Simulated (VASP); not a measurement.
# Mesh, vacuum, cutoff and functional for Na(111), part 5 of 6

How far does the level below the vacuum of Na(111) depend on the numerical settings, and how far on the functional?

VASP 6.6.1, plane waves and PAW; the level of theory is named at each step.

So far, highest filled level below the vacuum (eV): step 2 (the base run) 2.47; step 11 (a lower cutoff, ENCUT 210) 2.47; step 12 (a lower cutoff, ENCUT 280) 2.47; step 13 (another smearing width, SIGMA 0.02) 2.47; step 14 (another smearing width, SIGMA 0.4) 2.56.

### 16. Another level, functional LDA, disp none

This step: LDA; plane waves and PAW (Na) (VASP 6.6.1).

Beside the numerical settings stands the choice of exchange and correlation.

INCAR reads:

```
SYSTEM = Na
PREC = Normal
ENCUT = 350
EDIFF = 1E-06
NELM = 120
ISMEAR = 1
SIGMA = 0.1
LREAL = .FALSE.
ALGO = Normal
GGA = CA
NBANDS = 16
LORBIT = 11
LWAVE = .FALSE.
LCHARG = .FALSE.
KPAR = 4
IDIPOL = 3
LDIPOL = .TRUE.
DIPOL = 0.5 0.5 0.5
LVHAR = .TRUE.
LVACPOTAV = .TRUE.
```

POSCAR reads:

```
Na
1.0
    5.9821233688      0.0000000000      0.0000000000
    2.9910616844      5.1806708060      0.0000000000
    0.0000000000      0.0000000000     30.2109581934
Na
11
Direct
    0.6666666667      0.6666666667      0.2979051489
    0.0000000000      0.0000000000      0.3383241191
    0.3333333333      0.3333333333      0.3787430894
    0.6666666667      0.6666666667      0.4191620596
    0.0000000000      0.0000000000      0.4595810298
    0.3333333333      0.3333333333      0.5000000000
    0.6666666667      0.6666666667      0.5404189702
    0.0000000000      0.0000000000      0.5808379404
    0.3333333333      0.3333333333      0.6212569106
    0.6666666667      0.6666666667      0.6616758809
    0.0000000000      0.0000000000      0.7020948511
```

KPOINTS reads:

```
Automatic mesh
0
Gamma
6 6 1
0 0 0
```

PAW data sets: Na (PBE family, release 64).

The run is started by

```sh
> mpirun -np 4 vasp_std
```

The log of the run:

```text
[banner, memory and clock lines left out]
running    4 mpi-ranks, on    1 nodes
 distrk:  each k-point on    1 cores,    4 groups
 distr:  one band on    1 cores,    1 groups

 POSCAR found type information on POSCAR Na
 POSCAR found :  1 types and      11 ions
|                                                                             |
|               ----> ADVICE to this user running VASP <----                  |
|                                                                             |
|     You enforced a specific xc type in the INCAR file but a different       |
|     [... a line on the potential file left out ...]
|     I HOPE YOU KNOW WHAT YOU ARE DOING!                                     |
|                                                                             |

 LDA part: xc-table for (Slater(with rela. corr.)+CA(PZ))
 , standard interpolation
 POSCAR, INCAR and KPOINTS ok, starting setup
 FFT: planning ... GRIDC
 FFT: planning ... GRID_SOFT
 FFT: planning ... GRID
 WAVECAR not read
 entering main loop
       N       E                     dE             d eps       ncg     rms          rms(c)
DAV:   1    -0.217390113572E+01   -0.21739E+01   -0.14996E+03   224   0.255E+02
DAV:   2    -0.147299840610E+02   -0.12556E+02   -0.11542E+02   304   0.387E+01
DAV:   3    -0.153528963764E+02   -0.62291E+00   -0.61158E+00   312   0.987E+00
DAV:   4    -0.153842417012E+02   -0.31345E-01   -0.31333E-01   368   0.218E+00
DAV:   5    -0.153859196248E+02   -0.16779E-02   -0.16779E-02   368   0.525E-01    0.125E+00
DAV:   6    -0.148398708152E+02    0.54605E+00   -0.11492E+00   312   0.230E+00    0.683E-01
DAV:   7    -0.147791619632E+02    0.60709E-01   -0.11311E-01   304   0.746E-01    0.466E-01
DAV:   8    -0.147183179269E+02    0.60844E-01   -0.17504E-01   288   0.861E-01    0.136E-01
DAV:   9    -0.147214273039E+02   -0.31094E-02   -0.29273E-02   264   0.553E-01    0.105E-01
DAV:  10    -0.147189968662E+02    0.24304E-02   -0.49124E-03   288   0.197E-01    0.403E-02
DAV:  11    -0.147189703709E+02    0.26495E-04   -0.20300E-03   312   0.112E-01    0.366E-02
DAV:  12    -0.147202557732E+02   -0.12854E-02   -0.12115E-03   232   0.888E-02    0.145E-02
DAV:  13    -0.147206474710E+02   -0.39170E-03   -0.30608E-04   280   0.466E-02    0.116E-02
DAV:  14    -0.147212540475E+02   -0.60658E-03   -0.26322E-04   264   0.358E-02    0.431E-03
DAV:  15    -0.147212957982E+02   -0.41751E-04   -0.17198E-05   344   0.137E-02    0.274E-03
DAV:  16    -0.147213993233E+02   -0.10353E-03   -0.30447E-05   248   0.949E-03    0.109E-03
DAV:  17    -0.147214043091E+02   -0.49859E-05   -0.19337E-06   304   0.398E-03    0.668E-04
DAV:  18    -0.147214237288E+02   -0.19420E-04   -0.22566E-06   256   0.267E-03    0.354E-04
DAV:  19    -0.147214302297E+02   -0.65009E-05   -0.70841E-07   264   0.167E-03    0.355E-04
DAV:  20    -0.147214381474E+02   -0.79177E-05   -0.51888E-07   240   0.135E-03    0.910E-05
DAV:  21    -0.147214388143E+02   -0.66686E-06   -0.45138E-08   256   0.580E-04
 [... a notice as in an earlier step ...]

   1 F= -.14721439E+02 E0= -.14722831E+02  d E =0.417778E-02
```

Run time: 20 s. Hardware: 4 MPI ranks of Intel Xeon Platinum 8259CL at 2.50GHz (Skylake/Cascade Lake), shared host; peak memory 1.1 GiB; 72 s of CPU time.

From OUTCAR (step 16):

```text
   NELECT =      11.0000    total number of electrons

 E-fermi :  -1.2046

 k-point     1 :       0.0000    0.0000    0.0000
  band No.  band energies     occupation
      1      -4.3554      2.00000
      2      -3.8876      2.00000
      3      -3.1380      2.00000
      4      -2.1957      2.00000
      5      -1.1902      0.75800
      6      -0.2105     -0.00000
      7       0.6701     -0.00000
      8       0.9088      0.00000
      9       0.9088      0.00000
     10       0.9453      0.00000
    ...

  Total       -2.5735697     -2.5735697     -2.7579815      0.0000000     -0.0000000     -0.0000000
  in kB       -4.4039326     -4.4039326     -4.7195008      0.0000000     -0.0000000     -0.0000000
  external PRESSURE =      -4.5091220 kB  Pullay stress =       0.0000000 kB

 POSITION                                       TOTAL-FORCE (eV/Angst)
 -----------------------------------------------------------------------------------
      5.98212      3.45378      9.00000        -0.000000      0.000000      0.176502
      0.00000      0.00000     10.22110         0.000000      0.000000      0.103321
      2.99106      1.72689     11.44219         0.000000     -0.000000     -0.035366
      5.98212      3.45378     12.66329        -0.000000      0.000000     -0.028938
      0.00000      0.00000     13.88438         0.000000      0.000000     -0.001771
      2.99106      1.72689     15.10548         0.000000      0.000000     -0.000000
      5.98212      3.45378     16.32657        -0.000000      0.000000      0.001771
      0.00000      0.00000     17.54767         0.000000     -0.000000      0.028938
      2.99106      1.72689     18.76877        -0.000000      0.000000      0.035366
      5.98212      3.45378     19.98986        -0.000000     -0.000000     -0.103321
      0.00000      0.00000     21.21096         0.000000     -0.000000     -0.176502
 -----------------------------------------------------------------------------------
    total drift:                               -0.000000     -0.000000      0.000142

  FREE ENERGIE OF THE ION-ELECTRON SYSTEM (eV)
  ---------------------------------------------------
  free  energy   TOTEN  =       -14.7214388143 eV

  energy  without entropy=      -14.7256165971  energy(sigma->0) =      -14.72283141

 vacuum level on the upper side and lower side of the slab         1.384         1.384

[... 10 parts as in an earlier step ...]

[... 8 further parts left out ...]
```

The PAW data sets were made with PBE, though LDA sets exist; this is a small mismatch.

This step gave:

```
free energy (TOTEN)                        : -14.72 eV
energy at zero smearing                    : -14.72 eV
Fermi energy                               : -1.205 eV
vacuum levels                              : 1.384, 1.384 eV
work functions of the upper and lower face : 2.589, 2.589 eV
highest filled level below the vacuum      : 2.589 eV
```

Force by atom:

| atom | x (eV/Å) | y (eV/Å) | z (eV/Å) | size |
| --- | --- | --- | --- | --- |
| Na1 | 0.000 | 0.000 | 0.177 | 0.177 |
| Na2 | 0.000 | 0.000 | 0.103 | 0.103 |
| Na3 | 0.000 | 0.000 | -0.035 | 0.035 |
| Na4 | 0.000 | 0.000 | -0.029 | 0.029 |
| Na5 | 0.000 | 0.000 | -0.002 | 0.002 |
| Na6 | 0.000 | 0.000 | 0.000 | 0.000 |
| Na7 | 0.000 | 0.000 | 0.002 | 0.002 |
| Na8 | 0.000 | 0.000 | 0.029 | 0.029 |
| Na9 | 0.000 | 0.000 | 0.035 | 0.035 |
| Na10 | 0.000 | 0.000 | -0.103 | 0.103 |
| Na11 | 0.000 | 0.000 | -0.177 | 0.177 |

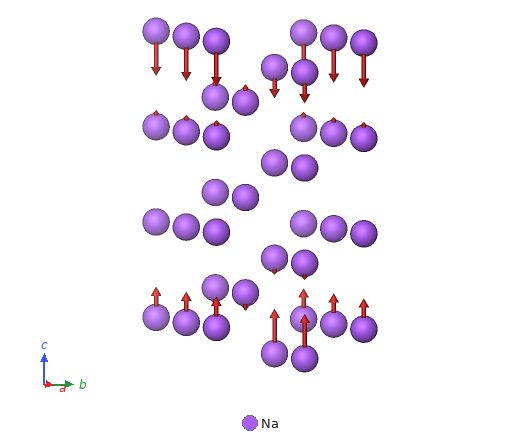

Force as arrows, the longest 0.177 eV/Å. 2×1×1 cells are drawn. Some periodic images of atoms are drawn too.

Against the base run its depth below the vacuum changes by +0.12 eV.

### 17. Another level, functional PBEsol, disp none

This step: PBEsol; plane waves and PAW (Na) (VASP 6.6.1).

Edit INCAR of step 16 so:

```diff
@@ -9,3 +9,3 @@
 ALGO = Normal
-GGA = CA
+GGA = PS
 NBANDS = 16
```

POSCAR is that of step 16.

KPOINTS is that of step 16.

The run is started by

```sh
> mpirun -np 4 vasp_std
```

The log of the run:

```text
[banner, memory and clock lines left out]
running    4 mpi-ranks, on    1 nodes
[...]
[... a notice as in an earlier step ...]

 LDA part: xc-table for (Slater+PW92), standard interpolation
 POSCAR, INCAR and KPOINTS ok, starting setup
[...]
entering main loop
       N       E                     dE             d eps       ncg     rms          rms(c)
DAV:   1    -0.182979594866E+01   -0.18298E+01   -0.14956E+03   224   0.254E+02
DAV:   2    -0.142377000030E+02   -0.12408E+02   -0.11400E+02   312   0.382E+01
DAV:   3    -0.148502412888E+02   -0.61254E+00   -0.60020E+00   312   0.941E+00
DAV:   4    -0.148808648410E+02   -0.30624E-01   -0.30608E-01   360   0.215E+00
[...]
DAV:  19    -0.142327237902E+02   -0.32245E-05   -0.36588E-07   256   0.159E-03    0.440E-04
DAV:  20    -0.142327318006E+02   -0.80104E-05   -0.47247E-07   232   0.135E-03    0.115E-04
DAV:  21    -0.142327324670E+02   -0.66644E-06   -0.27808E-08   256   0.613E-04
 [... a notice as in an earlier step ...]

   1 F= -.14232732E+02 E0= -.14234248E+02  d E =0.454739E-02
```

The job ended after 26 s (4 MPI ranks; peak memory 1.3 GiB; 98 s of CPU time).

Parts of OUTCAR (step 17):

```text
  Total       -1.1775515     -1.1775515     -1.5016053      0.0000000     -0.0000000     -0.0000000
  in kB       -2.0150444     -2.0150444     -2.5695703      0.0000000     -0.0000000     -0.0000000
  external PRESSURE =      -2.1998864 kB  Pullay stress =       0.0000000 kB

 POSITION                                       TOTAL-FORCE (eV/Angst)
 -----------------------------------------------------------------------------------
      5.98212      3.45378      9.00000         0.000000      0.000000      0.105362
      0.00000      0.00000     10.22110         0.000000      0.000000      0.078474
      2.99106      1.72689     11.44219         0.000000     -0.000000     -0.055573
      5.98212      3.45378     12.66329         0.000000     -0.000000     -0.028578
      0.00000      0.00000     13.88438        -0.000000      0.000000     -0.000861
      2.99106      1.72689     15.10548         0.000000      0.000000     -0.000000
      5.98212      3.45378     16.32657        -0.000000      0.000000      0.000861
      0.00000      0.00000     17.54767        -0.000000      0.000000      0.028578
      2.99106      1.72689     18.76877        -0.000000     -0.000000      0.055573
      5.98212      3.45378     19.98986        -0.000000      0.000000     -0.078474
      0.00000      0.00000     21.21096        -0.000000      0.000000     -0.105362
 -----------------------------------------------------------------------------------
    total drift:                                0.000000      0.000000     -0.000002

  FREE ENERGIE OF THE ION-ELECTRON SYSTEM (eV)
  ---------------------------------------------------
  free  energy   TOTEN  =       -14.2327324670 eV

  energy  without entropy=      -14.2372798540  energy(sigma->0) =      -14.23424826

[... 2 parts as in an earlier step ...]

[... 1 further part left out ...]
[key lines of the parts left out:]
E-fermi :  -1.0721
```

The PAW data sets were made with PBE, which is usual practice but a small mismatch for other functionals.

Against the base run its depth below the vacuum changes by +0.00 eV.

### 18. Another level, functional RPBE, disp none

This step: RPBE; plane waves and PAW (Na) (VASP 6.6.1).

Edit INCAR of step 17 so:

```diff
@@ -9,3 +9,3 @@
 ALGO = Normal
-GGA = PS
+GGA = RP
 NBANDS = 16
```

POSCAR is that of step 17.

KPOINTS is that of step 17.

The run is started by

```sh
> mpirun -np 4 vasp_std
```

The log of the run:

```text
[... set-up lines as in an earlier step ...]
 entering main loop
       N       E                     dE             d eps       ncg     rms          rms(c)
DAV:   1     0.152071259283E+00    0.15207E+00   -0.14887E+03   224   0.254E+02
DAV:   2    -0.121758451508E+02   -0.12328E+02   -0.11355E+02   320   0.377E+01
DAV:   3    -0.127593429459E+02   -0.58350E+00   -0.57388E+00   304   0.889E+00
DAV:   4    -0.127906574723E+02   -0.31315E-01   -0.31300E-01   352   0.216E+00
[...]
DAV:  19    -0.122119373570E+02   -0.55935E-05   -0.34630E-07   264   0.148E-03    0.333E-04
DAV:  20    -0.122119427342E+02   -0.53772E-05   -0.20236E-07   224   0.122E-03    0.759E-05
DAV:  21    -0.122119435695E+02   -0.83532E-06   -0.40090E-08   272   0.682E-04
 [... a notice as in an earlier step ...]

   1 F= -.12211944E+02 E0= -.12213545E+02  d E =0.480312E-02
```

Elapsed: 27 s, on 4 MPI ranks; peak memory 1.3 GiB.

From OUTCAR (step 18):

```text
  Total        0.3218116      0.3218116     -0.2703777      0.0000000      0.0000000      0.0000000
  in kB        0.5506891      0.5506891     -0.4626746      0.0000000      0.0000000      0.0000000
  external PRESSURE =       0.2129012 kB  Pullay stress =       0.0000000 kB

 POSITION                                       TOTAL-FORCE (eV/Angst)
 -----------------------------------------------------------------------------------
      5.98212      3.45378      9.00000         0.000000     -0.000000      0.047416
      0.00000      0.00000     10.22110         0.000000      0.000000      0.040338
      2.99106      1.72689     11.44219        -0.000000     -0.000000     -0.075791
      5.98212      3.45378     12.66329         0.000000      0.000000     -0.029263
      0.00000      0.00000     13.88438        -0.000000      0.000000     -0.000304
      2.99106      1.72689     15.10548         0.000000      0.000000      0.000000
      5.98212      3.45378     16.32657         0.000000      0.000000      0.000304
      0.00000      0.00000     17.54767         0.000000     -0.000000      0.029263
      2.99106      1.72689     18.76877         0.000000      0.000000      0.075791
      5.98212      3.45378     19.98986        -0.000000     -0.000000     -0.040338
      0.00000      0.00000     21.21096        -0.000000      0.000000     -0.047416
 -----------------------------------------------------------------------------------
    total drift:                                0.000001      0.000000     -0.000002

  FREE ENERGIE OF THE ION-ELECTRON SYSTEM (eV)
  ---------------------------------------------------
  free  energy   TOTEN  =       -12.2119435695 eV

  energy  without entropy=      -12.2167466938  energy(sigma->0) =      -12.21354461

[... 2 parts as in an earlier step ...]

[... 1 further part left out ...]
[key lines of the parts left out:]
E-fermi :  -0.9791
```

Against the base run its depth below the vacuum changes by -0.07 eV.

### 19. Another level, functional optB88-vdW, disp nonlocal

This step: optB88-vdW; plane waves and PAW (Na) (VASP 6.6.1).

Edit INCAR of step 18 so:

```diff
@@ -9,3 +9,8 @@
 ALGO = Normal
-GGA = RP
+GGA = BO
+AGGAC = 0
+LUSE_VDW = .TRUE.
+PARAM1 = 0.1833333333
+PARAM2 = 0.22
+LASPH = .TRUE.
 NBANDS = 16
```

POSCAR is that of step 18.

KPOINTS is that of step 18.

The run is started by

```sh
> mpirun -np 4 vasp_std
```

The log of the run:

```text
[banner, memory and clock lines left out]
running    4 mpi-ranks, on    1 nodes
[...]
|                                                                             |
|               ----> ADVICE to this user running VASP <----                  |
|                                                                             |
|     You have switched on vdW-DFT.                                           |
|     This routine was written and supplied by Jiri Klimes. We recommend      |
|     that you carefully read and cite the following publications:            |
|       J. Klimes, D.R. Bowler, A. Michelides                                 |
|          J. Phys.: Cond Matt. 22 022201 (2010)                              |
|       J. Klimes, D.R. Bowler, A. Michelides                                 |
|          Phys. Rev. B. 83, 195131 (2011)                                    |
|     and references therein.                                                 |
|                                                                             |

 [... a notice as in an earlier step ...]

 LDA part: xc-table for (Slater+PW92), standard interpolation
 POSCAR, INCAR and KPOINTS ok, starting setup
[...]
entering main loop
       N       E                     dE             d eps       ncg     rms          rms(c)
DAV:   1     0.117397019399E+02    0.11740E+02   -0.14699E+03   224   0.254E+02
DAV:   2    -0.682139056807E+00   -0.12422E+02   -0.11457E+02   320   0.376E+01
DAV:   3    -0.127388730642E+01   -0.59175E+00   -0.58211E+00   304   0.925E+00
DAV:   4    -0.130550147221E+01   -0.31614E-01   -0.31600E-01   384   0.212E+00
[...]
DAV:  21    -0.760256359907E+00    0.10169E-05   -0.18486E-06   264   0.487E-03    0.736E-05
DAV:  22    -0.760253641332E+00    0.27186E-05   -0.16854E-06   232   0.442E-03    0.247E-05
DAV:  23    -0.760253318232E+00    0.32310E-06   -0.65906E-07   256   0.319E-03
 [... a notice as in an earlier step ...]

   1 F= -.76025332E+00 E0= -.76181823E+00  d E =0.469474E-02
```

Wall time 4.4 min (4 MPI ranks); peak memory 3.4 GiB; 17 min of CPU time.

Parts of OUTCAR (step 19):

```text
  Total       -1.3288734     -1.3288734     -1.6212565      0.0000000      0.0000000     -0.0000000
  in kB       -2.2739888     -2.2739888     -2.7743193      0.0000000      0.0000000     -0.0000000
  external PRESSURE =      -2.4407656 kB  Pullay stress =       0.0000000 kB

 POSITION                                       TOTAL-FORCE (eV/Angst)
 -----------------------------------------------------------------------------------
      5.98212      3.45378      9.00000        -0.000000      0.000000      0.107640
      0.00000      0.00000     10.22110         0.000000      0.000000      0.068584
      2.99106      1.72689     11.44219         0.000000     -0.000000     -0.038362
      5.98212      3.45378     12.66329         0.000000      0.000000     -0.023449
      0.00000      0.00000     13.88438        -0.000000      0.000000     -0.000659
      2.99106      1.72689     15.10548         0.000000      0.000000      0.000000
      5.98212      3.45378     16.32657         0.000000     -0.000000      0.000659
      0.00000      0.00000     17.54767        -0.000000     -0.000000      0.023449
      2.99106      1.72689     18.76877        -0.000000     -0.000000      0.038362
      5.98212      3.45378     19.98986        -0.000000     -0.000000     -0.068584
      0.00000      0.00000     21.21096         0.000000     -0.000000     -0.107640
 -----------------------------------------------------------------------------------
    total drift:                               -0.000015     -0.000009     -0.000001

  FREE ENERGIE OF THE ION-ELECTRON SYSTEM (eV)
  ---------------------------------------------------
  free  energy   TOTEN  =        -0.7602533182 eV

  energy  without entropy=       -0.7649480630  energy(sigma->0) =       -0.76181823

[... 2 parts as in an earlier step ...]

[... 1 further part left out ...]
[key lines of the parts left out:]
E-fermi :  -1.1646
```

Against the base run its depth below the vacuum changes by +0.16 eV.

[end of part 5 of 6]

[Lines on the potential files, build, host, timing and source positions are cut from VASP's logs without a mark.]

[Logs are printed without paths, hosts, clocks, repeated set-up lines and the standing remarks that a program may print on its own settings, such as how far it seeks lower states.]

[Hosts, paths, dates, database ids (printed as entryN), source tags and the programs' standing remarks are cut or masked in the printed files.]

[Runs that stopped without an error message from VASP are left out.]

[In band tables of VASP the shares of atoms and orbitals are scaled to a sum of 1 inside the atoms' spheres.]
